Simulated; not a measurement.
# SiTe (built on the sites of a database entry of SnTe): a soft mode frozen in

Which phase does SiTe (built on the sites of a database entry of SnTe) fall into along its unstable mode, and how much energy does it gain?

Method: DFT LDA, scalar-relativistic, plane waves, norm-conserving pseudopotentials.

The structure was built from a prototype and need not be the compound's stable phase.

**1. Starting point**

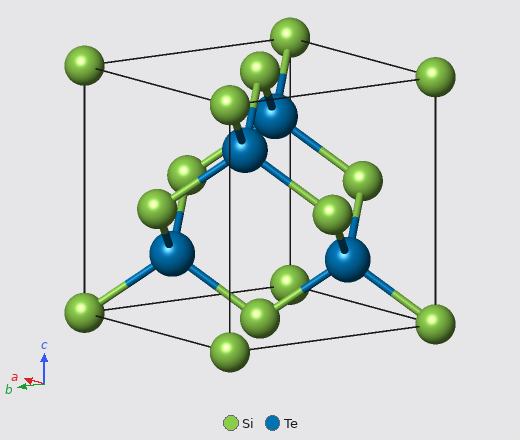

The cell as given, from a free direction (silicon green, tellurium blue). This picture shows the conventional cell, with its axes. Bonds to atoms that aren't drawn are left out. Some periodic images of atoms are drawn too.

**2. The dispersion**

The cell comes from relaxations at this level that are not shown. Stability and thermal properties need the whole zone. Linear response on a 2×2×2 q mesh gives force constants as far as a supercell of that size would.

input.yaml

```yaml
crystal:
  lattice:
    - [0.0, 3.1888223209, 3.1888223209]
    - [3.1888223209, 0.0, 3.1888223209]
    - [3.1888223209, 3.1888223209, 0.0]
  atoms:
    - { symbol: Si, position: [0.0, 0.0, 0.0] }
    - { symbol: Te, position: [0.75, 0.75, 0.75] }
kpoints:
  mp_grid: { grid: [10, 10, 10] }
hamiltonian:
  xc: lda
  pseudopotentials: { kind: nc }
scf:
  occupations: { method: methfessel_paxton, width: 0.15 }
output:
  eigenvalues: true
phonons:
  method: dfpt
  qmesh: [2, 2, 2]
  temperatures: { t_max: 1000, t_step: 50 }
  qpath:
    path:
      - [[0.0, 0.0, 0.0], [-0.5, -0.5, 0.0], [-0.375, -0.375, 0.25]]
      - [[-0.375, 0.0, 0.375], [0.0, 0.0, 0.0], [0.0, 0.0, 0.5], [-0.5, -0.25, 0.25], [-0.5, -0.5, 0.0]]
    npoints: 10
```

On the command line:

```bash
> dft run input.yaml --threads 4 --pin off --max-ram 7168MiB --backend cpu --events-out ev --progress --plain --runs-dir out
```

Output:

```text
Warning: phonons: the dynamical matrix that this run interpolates holds no multipole term above the dipole-dipole one, and a site of this crystal is no centre of inversion, so its interpolated transverse optical and acoustic branches and sound speeds can stay off near Gamma, and the density of states and the thermodynamics with them. What a run solves at a wave vector of phonons.qpoints, Gamma apart, where the deck admits one, is free of this, and under fd what a larger phonons.supercell samples
Engine: dft, aarch64-unknown-linux-gnu
Pseudopotentials: kind: nc
Pseudopotential: Si, nc, valence charge 4, recommended cutoff 435.38218 eV (normal), Si.nc.paw (PseudoDojo's, or run here from an input of PseudoDojo's: the run reads no file of this project's for it)
Pseudopotential: Te, nc, valence charge 16, recommended cutoff 1120 eV (normal), Te.nc.paw (PseudoDojo's, or run here from an input of PseudoDojo's: the run reads no file of this project's for it)
Functional definition: SPW92
  exchange = slater_x
  correlation = pw_c
Crystal: 2 atoms, lattice volume = 64.852 Å³
Basis set: ecut = 1120 eV, 5577 PW (Γ), exchange–correlation on 100×100×100 points (8 copies of the dense FFT grid, shifted against one another)
Bands: 14, of which v1, the nominal top of the filled ones, is band 10 counted from 1 (9 counted from 0)
Symmetry: 24 space group operations
k-points: 47 of 1000 (time reversal used)
Non-local potential: Si, projectors of the file, l = 0: 2, l = 1: 2, l = 2: 2
Non-local potential: Te, projectors of the file, l = 0: 3, l = 1: 2, l = 2: 2, l = 3: 2
Initial density: superposition of atomic densities (chi_scale 0.1, normalization cell, long waves kept (reshape's long-wave potential 0.00 eV rms))
Initial wavefunctions: pseudopotential atomic-orbital guess
Functional: x = slater, c = lda
SCF iter   1: F=—  HF=-2960.047969 eV  |F-HF|=—  |Δ(HF+E_count)|=         —  Δρ=1.59e-2  dr2=1.81e-1  ethr=3.10e-3  ⟨swp⟩=6.2  Hψ=4112  notcnv=0
preconditioner: auto → Kerker (q_TF=auto, 2.243 Å⁻¹)  [metal: Δε(μ)=0.068 eV  Ē_g=8.625 eV  σ=0.150 eV  W_gap=0.37  n_scr=14 (ndim 8)  ℏωp=14.6 eV  f_vac=0.007  D(μ)=0.76/eV (n_scr^D=0)]
SCF iter   2: F=—  HF=-2960.015980 eV  |F-HF|=—  |Δ(HF+E_count)|=   3.20e-2  S|Δr|=    0.00e0  Δρ=9.75e-3  dr2=6.77e-2  ethr=9.07e-4  ⟨swp⟩=1.0  Hψ=1034  notcnv=0
SCF iter   3: F=—  HF=-2959.996458 eV  |F-HF|=—  |Δ(HF+E_count)|=   1.95e-2  S|Δr|=    0.00e0  Δρ=1.31e-3  dr2=2.61e-3  ethr=3.38e-4  ⟨swp⟩=2.1  Hψ=886  notcnv=0
SCF iter   4: F=—  HF=-2959.996087 eV  |F-HF|=—  |Δ(HF+E_count)|=   3.71e-4  S|Δr|=    0.00e0  Δρ=4.40e-4  dr2=3.12e-4  ethr=1.30e-5  ⟨swp⟩=2.1  Hψ=886  notcnv=0
SCF iter   5: F=—  HF=-2959.996111 eV  |F-HF|=—  |Δ(HF+E_count)|=   2.39e-5  S|Δr|=    0.00e0  Δρ=1.33e-4  dr2=1.07e-5  ethr=1.56e-6  ⟨swp⟩=2.0  Hψ=825  notcnv=0
SCF iter   6: F=—  HF=-2959.996117 eV  |F-HF|=—  |Δ(HF+E_count)|=   6.93e-6  S|Δr|=    0.00e0  Δρ=2.40e-5  dr2=3.69e-7  ethr=5.36e-8  ⟨swp⟩=2.1  Hψ=840  notcnv=0
SCF iter   7: F=—  HF=-2959.996085 eV  |F-HF|=—  |Δ(HF+E_count)|=   3.28e-5  S|Δr|=    0.00e0  Δρ=6.97e-6  dr2=6.69e-8  ethr=1.85e-9  ⟨swp⟩=2.4  Hψ=984  notcnv=0
SCF iter   8: F=—  HF=-2959.996085 eV  |F-HF|=—  |Δ(HF+E_count)|=   2.15e-8  S|Δr|=    0.00e0  Δρ=2.21e-6  dr2=5.36e-9  ethr=3.35e-10  ⟨swp⟩=1.9  Hψ=756  notcnv=0
SCF iter   9: F=—  HF=-2959.996085 eV  |F-HF|=—  |Δ(HF+E_count)|=   2.12e-9  S|Δr|=    0.00e0  Δρ=4.62e-7  dr2=1.17e-10  ethr=2.68e-11  ⟨swp⟩=1.7  Hψ=739  notcnv=0
SCF iter  10: F=-2959.996085 eV  HF=-2959.996085 eV  |F-HF|=4.55e-13  |Δ(HF+E_count)|=  1.52e-10  S|Δr|=    0.00e0  Δρ=7.01e-8  dr2=1.64e-12  ethr=1.00e-12  ⟨swp⟩=8.0  Hψ=4091  notcnv=0
SCF 1 converged in 10 iterations: F = -2959.996085 eV  dr2 = 1.64e-12
Initial density: read from a saved state, or passed on in memory by an earlier SCF of this step, an earlier step, the calling program or the single point that the run made first
iter 1 solved again at ethr=1.65e-7 eV; its pass at ethr=3.10e-3 eV (dr2=3.31e-5 eV) is discarded
SCF iter   1: F=—  HF=-2959.996121 eV  |F-HF|=—  |Δ(HF+E_count)|=         —  Δρ=3.34e-7  dr2=1.05e-10  ethr=1.65e-7  ⟨swp⟩=4.0  Hψ=6423  notcnv=0
eigensolver tolerance schedule: the retry pair's looser diagonalisation over-reported the residual by 315691.62 of it (diagonalisation noise at an unbounded share of the residual, at the tolerance the schedule requests for it); recorded, not acted on — ethr = c·dr2/N_el stays at c = 1.0e-1
preconditioner: auto → Kerker (q_TF=auto, 2.243 Å⁻¹)  [metal: Δε(μ)=0.054 eV  Ē_g=8.611 eV  σ=0.150 eV  W_gap=0.29  n_scr=14 (ndim 8)  ℏωp=14.6 eV  f_vac=0.015  D(μ)=0.70/eV (n_scr^D=0)]
SCF iter   2: F=—  HF=-2959.996085 eV  |F-HF|=—  |Δ(HF+E_count)|=   3.67e-5  S|Δr|=    0.00e0  Δρ=1.40e-7  dr2=1.31e-11  ethr=1.00e-12  ⟨swp⟩=4.0  Hψ=1866  notcnv=0
SCF iter   3: F=-2959.996085 eV  HF=-2959.996085 eV  |F-HF|=3.64e-12  |Δ(HF+E_count)|=  2.73e-12  S|Δr|=    0.00e0  Δρ=1.01e-7  dr2=7.51e-12  ethr=1.00e-12  ⟨swp⟩=4.9  Hψ=2209  notcnv=0
SCF 2 converged in 3 iterations: F = -2959.996085 eV  dr2 = 7.51e-12
phonons: the bands overlap, so this run is a metal and interpolates without the dipole-dipole term. If the crystal is really an insulator or semiconductor, its LO-TO splitting is missing
NSCF: frozen V_eff on 47 k-points
WARN: eigensolver did not converge in 33 slots of this pass, the one above among them; of largest residual over every band (k=14): 1 band(s) unlocked (lowest unlocked band 13, counted from 0; max residual 1.18e-1 eV among the unlocked bands, 1.18e-1 eV over every band); of lowest unlocked band (k=1): band 13
NSCF: frozen V_eff on 102 k-points
DFPT response loops at q = (0, 0, 0) (fractional): preconditioner auto → Kerker (q_TF=auto, 2.243 Å⁻¹) (partly filled bands, converged f_vac=0.015); β = 1.00, the filter's whole step (`scf.mixing.beta` (0.50) is not read by the response loops under this deck's `scf.mixing.preconditioner`; to damp them name `kerker` or `kerker_dos`, under which they read `scf.mixing.beta`, and type it under 1.00, their step now; both keys bind the ground state too); Broyden in place of MSR1
NSCF: frozen V_eff on 564 k-points
DFPT response loops at q = (0, 0, -0.5) (fractional): mixed as the last ones told, above
NSCF: frozen V_eff on 342 k-points
DFPT response loops at q = (0, -0.5, -0.5) (fractional): mixed as the last ones told, above
SCF converged after 10 iterations
Stability not checked: this state was not tested for a lower state beside it, because cold or Methfessel-Paxton smearing, or corrected tetrahedra, fill the levels in a way that the test cannot read (fill_not_monotonic; see scf.lower_state_search)
Free energy (F): -2959.996085 eV
Harris-Foulkes:  -2959.996085 eV  (|F-HF|=4.55e-13)
Internal energy: -2959.996825 eV  (E = F + TS)
E sigma→0 (E₀):  -2959.996270 eV
Entropy (-TS):   0.000741 eV (0.370 meV/atom)
Fermi energy:    6.230856 eV
--- Per-component energies (eV) ---
  E_band       = -305.341113
  E_kinetic    = 1582.816391
  E_local      = -2436.646952  (includes V_loc(G=0)·N_el)
  E_nonlocal   = -766.869144
  E_hartree    = 882.713519
  E_xc         = -698.279017
  E_vxc        = -450.068469  (∫ρ·V_xc dr)
  E_ewald      = -1523.731623
  E_smearing   = 0.000741  (= −TS)
  E_closure    = 0.000000  (closes the sum)
  Σ components = -2959.996085   (vs F -2959.996085, Δ=0.00e0)
--- Band table (eV; the first three rows and the last of 47) ---
  k-point 0: bands = [... 6 lower, 2.0613, 3.7043, 3.7043, 3.7043, 6.7782, 6.7782, 6.7782, 10.5211]
  k-point 1: bands = [... 6 lower, 1.4324, 3.6070, 3.6070, 4.0556, 6.9337, 6.9337, 6.9468, 10.9101]
  k-point 2: bands = [... 6 lower, 0.3645, 3.3889, 3.3889, 4.2667, 7.2773, 7.2773, 7.6552, 11.6893]
  k-point 46: bands = [... 6 lower, -2.0270, 1.5791, 1.7553, 6.6755, 7.2366, 8.9049, 9.1867, 12.4101]
--- Phonons (Γ-DFPT): 2 representative perturbations + reference (Σ response iterations 5) ---
  ASR residual: 9.725e-5 → 0.000e0 eV/Å²; symmetrization residual: 5.080e-6 eV/Å²
  ASR residual per site (eV/Å²): 1.47e-5 9.73e-5
  Γ frequencies (cm⁻¹): 0.00 0.00 0.00 198.91 198.91 198.91
--- Phonons (arbitrary-q DFPT): 3 irreducible q on the 2×2×2 mesh ---
  q = [0.0000, 0.0000, 0.0000] (star 1, of the zone-centre solve; hermiticity 3.03e-6, symmetrization 4.49e-15): -0.00 -0.00 0.00 198.91 198.91 198.91
  q = [0.0000, 0.0000, -0.5000] (star 4, 2 solved perturbations on 282 of 1000 k-point pairs; hermiticity 2.81e-6, symmetrization 2.28e-12, the responses' own estimated error 1.4e-4 eV/Å²): -26.51 -26.51 14.60 173.37 173.37 212.62
  q = [0.0000, -0.5000, -0.5000] (star 3, 4 solved perturbations in 546 linear systems a pass and spin channel, the states on 171 of 1000 k-point pairs; hermiticity 1.15e-5, symmetrization 3.19e-12, the responses' own estimated error 1.8e-4 eV/Å²): -42.58 -42.58 67.03 124.02 124.02 148.60
  sum rule: each row above includes the acoustic sum rule's correction from the zone centre's row sums; it moved no ω² by more than (0.46 cm⁻¹)²
  mesh force constants: q→R imaginary residual 4.28e-17; ASR residual 9.725e-5 → 0.000e0 eV/Å²; symmetrization residual 2.220e-15 eV/Å²
  interpolated dispersion: 62 rows × 6 modes
  density of states and harmonic sums: on the 18×18×18 q-mesh, interpolated from the force constants of a 2×2×2 supercell (no non-analytic term)
  largest difference from the sums on the solved wave vectors: F 7.77e-3 eV, S 2.58e-5 and C_V 1.15e-5 eV/K
  zero-point energy: 0.034333 eV/cell   skipped modes (ω ≤ 0): 387, of them read as no rigid motion or as one in doubt: 384 (1.991e0 modes/cell left out, lowest -51.28 cm⁻¹)   left out of the sums: 3.32e-1 of the cell's modes: C_V's classical limit lies that fraction below 3 k_B per atom; for a crystal, a wire or a layer, F and S can be off by more, and a phonons.interpolated_qmesh denser along its periods is the remedy for the sampling
```

It took 1.8 min on 4 threads of Arm Neoverse V1, shared host; peak memory 2.1 GiB.

This step gave:

```
volume per atom                                         : 32.43 Å³
gap on the k-mesh                                       : 0 eV
sum-rule residual before enforcement                    : 9.73e-5 eV/Å²
lowest frequency on the path                            : -51.49 cm⁻¹
point group                                             : -43m
highest frequency on the path or at a solved wavevector : 212.6 cm⁻¹
highest optical mode at the zone centre (no LO-TO term) : 198.9 cm⁻¹
lowest optical zone-centre mode                         : 198.9 cm⁻¹
lowest mode on the q mesh (acoustic modes at Γ apart)   : -42.58 cm⁻¹
```

Frequencies (cm⁻¹) solved at each irreducible wavevector; negative means imaginary. Frequencies by wavevector, by row:

| q in reciprocal lattice units | star | mode 1 | mode 2 | mode 3 | mode 4 | mode 5 | mode 6 |
| --- | --- | --- | --- | --- | --- | --- | --- |
| 0 0 0 | 1 | 0 | 0 | 0 | 198.9 | 198.9 | 198.9 |
| 0 0 -0.5 | 4 | -26.5 | -26.5 | 14.6 | 173.4 | 173.4 | 212.6 |
| 0 -0.5 -0.5 | 3 | -42.6 | -42.6 | 67 | 124 | 124 | 148.6 |

Interpolated from a 2×2×2 q mesh. Phonon branches along the path, in cm⁻¹:

| point | branch 1 | branch 2 | branch 3 | branch 4 | branch 5 | branch 6 |
| --- | --- | --- | --- | --- | --- | --- |
| Γ | 0 | 0 | 0 | 199 | 199 | 199 |
| X | -43 | -43 | 67 | 124 | 124 | 149 |
| U | -44 | -39 | 50 | 136 | 153 | 160 |
| jump to K | -44 | -39 | 50 | 136 | 153 | 160 |
| Γ | 0 | 0 | 0 | 199 | 199 | 199 |
| L | -26 | -26 | 15 | 173 | 173 | 213 |
| W | -52 | -29 | 48 | 144 | 147 | 155 |
| X | -43 | -43 | 67 | 124 | 124 | 149 |

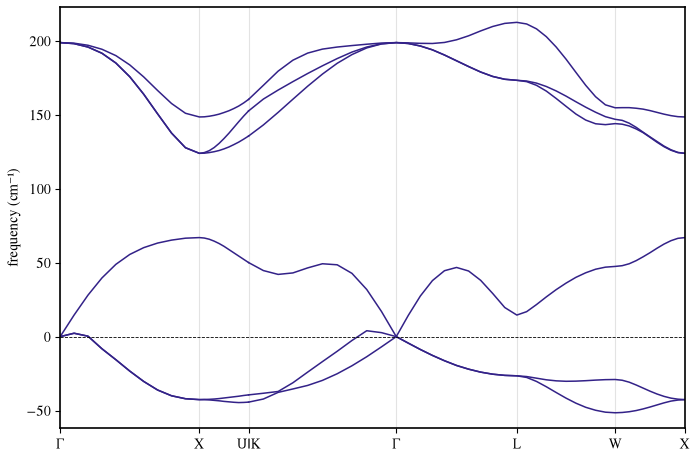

Phonon branches along the path.

Symmetry leaves 3 wavevectors to solve. The lowest mode among them, the acoustic zeros apart, lies at q = (0, -0.5, -0.5) and is imaginary, 42.6i cm⁻¹, so the energy falls along it. Between them the interpolated path dips to 51i cm⁻¹.

**3. The mode frozen in, largest atomic shift 0 Å**

The mode followed lies at q = (0, -0.5, -0.5) with frequency 42.6i cm⁻¹ and is 2-fold degenerate, the softest among the wavevectors solved. At small amplitude the distorted cell has space group no. 31 by a symmetry search on the positions. The undistorted cell that holds it gives the zero of energy on the same k mesh.

System of this step: SiTe (built on the sites of a database entry of SnTe). Symmetry: F-43m, No. 216, cubic system. The conventional cell has a = 6.378 Å, b = 6.378 Å, c = 6.378 Å, α = 90.00°, β = 90.00°, γ = 90.00°. Nearest to Si lie 4 Te at 2.76 Å. Te has 4 Si at 2.76 Å nearest. Farther neighbours and most contacts between anions are not listed.

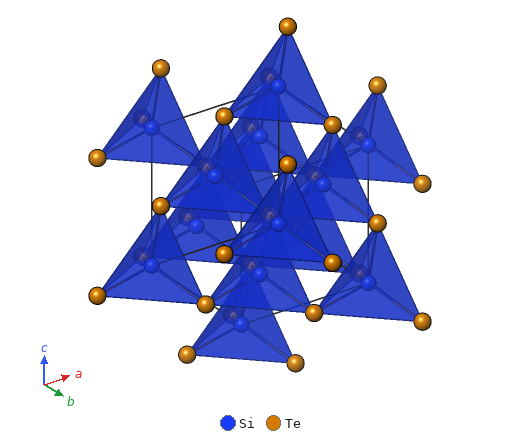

The cell of this step (silicon blue, tellurium orange). Some periodic images of atoms are drawn too.

input.yaml, the sections that differ from step 2:

```yaml
crystal:
  lattice:
    - [0.0, -3.1888223209, -3.1888223209]
    - [0.0, 3.1888223209, -3.1888223209]
    - [6.3776446417, 0.0, 0.0]
  atoms:
    - { symbol: Si, position: [0.5, 0.5, 0.5] }
    - { symbol: Si, position: [0.0, 0.0, 0.0] }
    - { symbol: Te, position: [0.0, 0.5, 0.25] }
    - { symbol: Te, position: [0.5, 0.0, 0.75] }
kpoints:
  mp_grid: { grid: [8, 8, 6] }
output:
  forces: true
  stress: true
  eigenvalues: true
# hamiltonian, scf: as in step 2
# phonons: removed
```

Output:

```text
[...]
Crystal: 4 atoms, lattice volume = 129.703 Å³
Basis set: ecut = 1120 eV, 11091 PW (Γ)
Bands: 24, of which v1, the nominal top of the filled ones, is band 20 counted from 1 (19 counted from 0)
Symmetry: 16 space group operations
[...]
k-points: 60 of 384 (time reversal used)
[...]
P = ⅓ Tr σ = 0.2264 GPa (2.264 kbar)
--- Band table (eV; the first three rows and the last of 60) ---
  k-point 0: bands = [... 16 lower, 3.7118, 3.7118, 3.7145, 5.2709, 5.7649, 6.7818, 6.7818, 6.7818]
  k-point 1: bands = [... 16 lower, 3.5193, 3.5193, 4.2663, 5.2715, 5.8972, 6.6124, 7.0736, 7.0736]
  k-point 2: bands = [... 16 lower, 3.1036, 3.1036, 5.0742, 5.3361, 6.1312, 6.3037, 7.7828, 7.7828]
  k-point 59: bands = [... 16 lower, 1.7376, 1.7376, 6.9209, 6.9209, 7.6398, 7.6398, 8.4633, 8.4633]
[key lines of the parts left out:]
SCF converged after 8 iterations
Free energy (F): -5919.971330 eV
Fermi energy:    6.260047 eV
```

It took 17 s on 4 threads; peak memory 0.86 GiB; 66 s of CPU time.

Numbers from this step:

- pressure: 0.2264 GPa
- energy from the undistorted cell: 0 meV/atom

The run ends at a pressure of 0.23 GPa.

**4. The mode frozen in, largest atomic shift 0.45 Å**

The atoms are moved along the unstable eigenvector, the largest shift by 0.45 Å, with the cell fixed.

input.yaml, the sections that differ from step 3:

```yaml
crystal:
  lattice:
    - [0.0, -3.1888223209, -3.1888223209]
    - [0.0, 3.1888223209, -3.1888223209]
    - [6.3776446417, 0.0, 0.0]
  atoms:
    - { symbol: Si, position: [0.5585224037, 0.5, 0.5] }
    - { symbol: Si, position: [-0.0585224037, 0.0, 0.0] }
    - { symbol: Te, position: [0.0997854441, 0.5, 0.25] }
    - { symbol: Te, position: [0.4002145559, 0.0, 0.75] }
# kpoints, hamiltonian, scf, output: as in step 3
```

Output:

```text
[...]
Crystal: 4 atoms, lattice volume = 129.703 Å³
Basis set: ecut = 1120 eV, 11091 PW (Γ)
Bands: 24, of which v1, the nominal top of the filled ones, is band 20 counted from 1 (19 counted from 0)
Symmetry: 4 space group operations
[...]
k-points: 100 of 384 (time reversal used)
[...]
P = ⅓ Tr σ = -1.0287 GPa (-10.287 kbar)
--- Band table (eV; the first three rows and the last of 100) ---
  k-point 0: bands = [... 16 lower, 3.3918, 4.1868, 4.1967, 4.9433, 5.8054, 6.6475, 6.7556, 7.4753]
  k-point 1: bands = [... 16 lower, 3.2861, 3.9451, 4.5817, 5.0021, 5.8361, 6.5864, 6.9862, 7.7274]
  k-point 2: bands = [... 16 lower, 3.0285, 3.4444, 5.1140, 5.1267, 6.0271, 6.3418, 7.7346, 8.2576]
  k-point 99: bands = [... 16 lower, 1.9922, 1.9922, 6.2598, 6.2598, 7.5564, 7.5564, 8.6239, 8.6239]
[key lines of the parts left out:]
SCF converged after 8 iterations
Free energy (F): -5920.077906 eV
Fermi energy:    6.013684 eV
```

The job ended after 27 s (4 threads; peak memory 1.1 GiB; 1.8 min of CPU time).

Numbers from this step:

```yaml
pressure: -1.029 GPa
energy_from_the_undistorted_cell: -26.59 meV/atom
```

The energy, extrapolated to zero smearing, is -26.59 meV/atom against the undistorted cell.

The run ends at a pressure of -1.03 GPa, with forces up to 0.41 eV/Å.

**5. Energy along the mode, all amplitudes (two of the runs are shown above)**

An imaginary frequency means negative curvature, so the energy should fall and then rise again as anharmonic terms take over.

Numbers from this step:

```
depth at the lowest point sampled  : 26.59 meV/atom
largest atomic shift at that point : 0.45 Å
```

Table of energy from the parent by largest atomic shift:

| largest atomic shift (Å) | energy from the parent (meV/atom) |
| --- | --- |
| 0.000 | 0 |
| 0.040 | -0.496 |
| 0.080 | -1.91 |
| 0.140 | -5.38 |
| 0.220 | -11.7 |
| 0.320 | -20.2 |
| 0.450 | -26.6 |
| 0.600 | -16.6 |

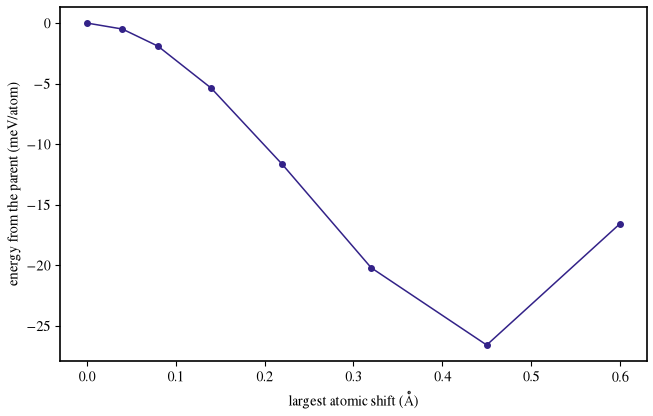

Energy from the parent against largest atomic shift.

Displacement at unit largest shift by atom:

| atom | x (Å) | y (Å) | z (Å) | size |
| --- | --- | --- | --- | --- |
| Si1 | 0.000 | -0.415 | -0.415 | 0.587 |
| Si2 | 0.000 | 0.415 | 0.415 | 0.587 |
| Te3 | 0.000 | -0.707 | -0.707 | 1.000 |
| Te4 | 0.000 | 0.707 | 0.707 | 1.000 |

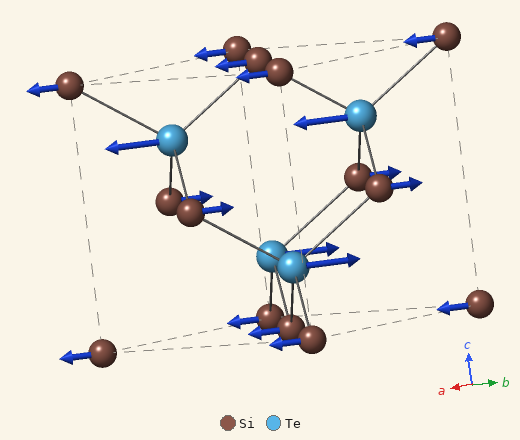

Displacement at unit largest shift as arrows, the longest 1.000 Å. Bonds to atoms that aren't drawn are left out. Some periodic images of atoms are drawn too.

The lowest of the steps tried is at 0.45 Å, 26.6 meV/atom below the parent; the bottom of the well need not coincide with a step.

(Continued in part 2 of 3.)

[Logs are printed without paths, hosts, clocks, repeated set-up lines and the standing remarks that a program may print on its own settings, such as how far it seeks lower states.]

[Hosts, paths, dates, database ids (printed as entryN), source tags and the programs' standing remarks are cut or masked in the printed files.]
